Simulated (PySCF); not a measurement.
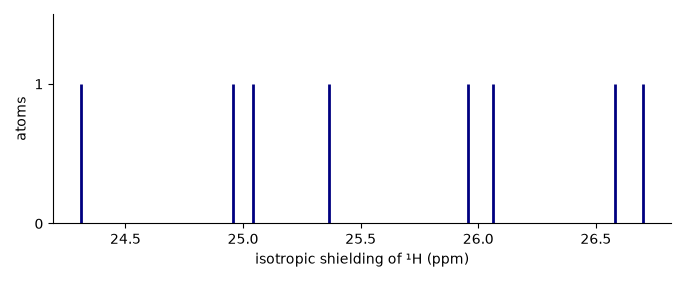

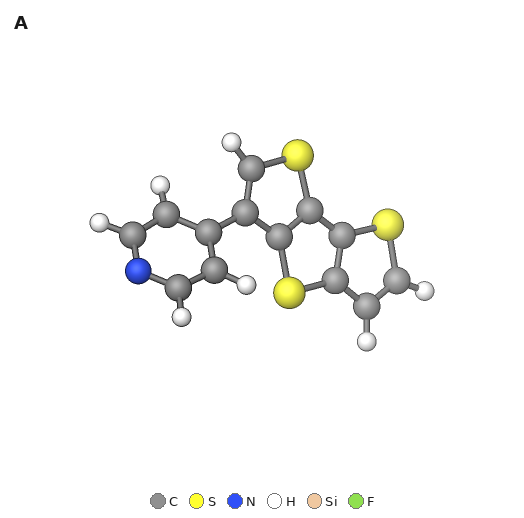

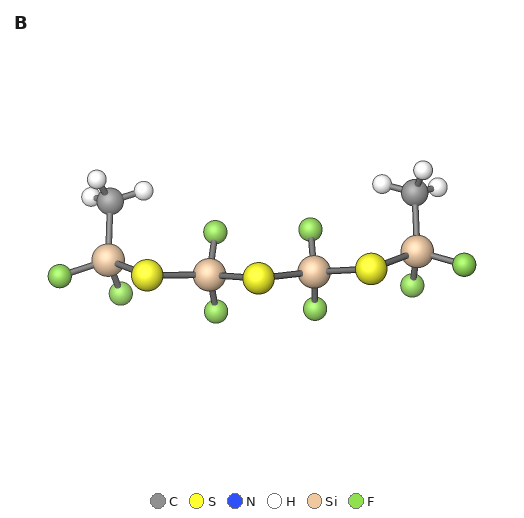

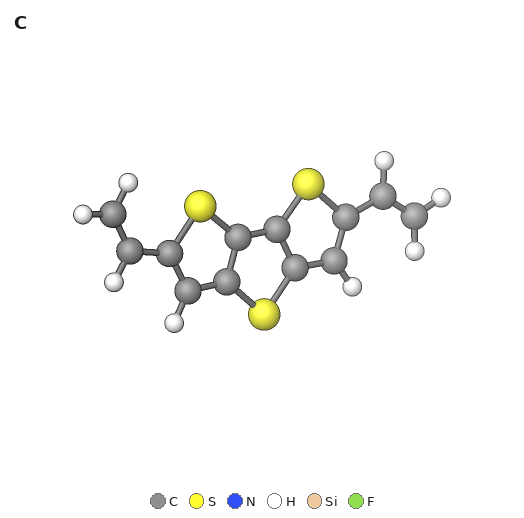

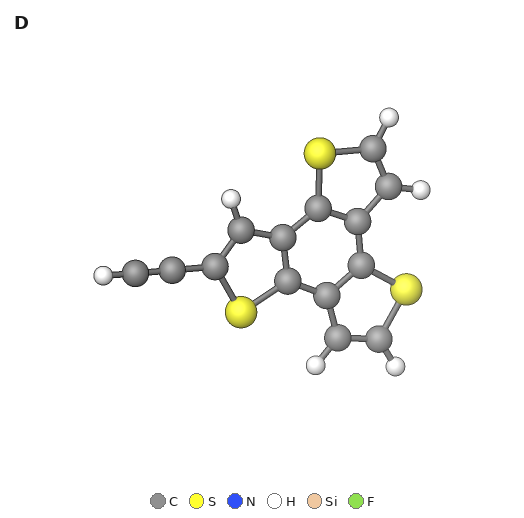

The sticks are computed shieldings of one of the molecules, for one fixed geometry (GFN2-xTB) with near-equal lines merged to their mean. Low shielding means a high chemical shift. Method: GIAO KT3/pcSseg-1 NMR shielding, non-relativistic, gas phase (PySCF 2.14.0).

Match the spectrum to a structure.

C, `C=Cc1cc2sc3cc(C=C)sc3c2s1`. Its 8 H atoms give lines at 24.31, 24.96, 25.04, 25.36, 25.96, 26.06, 26.58, 26.70 ppm.

The geometry is semi-empirical. Around Si such bond lengths and angles can be off by a tenth of an ångström or more and by several degrees, and values that hang on the shape move with them.

Time and hardware: 4 timed runs behind this (KT3/pcSseg-1 NMR shielding; inputs of 23 to 24 atoms) needed 18 to 46 s of wall time each, on one thread of Arm Neoverse N1 or Arm Neoverse V1. The hosts were shared, so the times are rough.
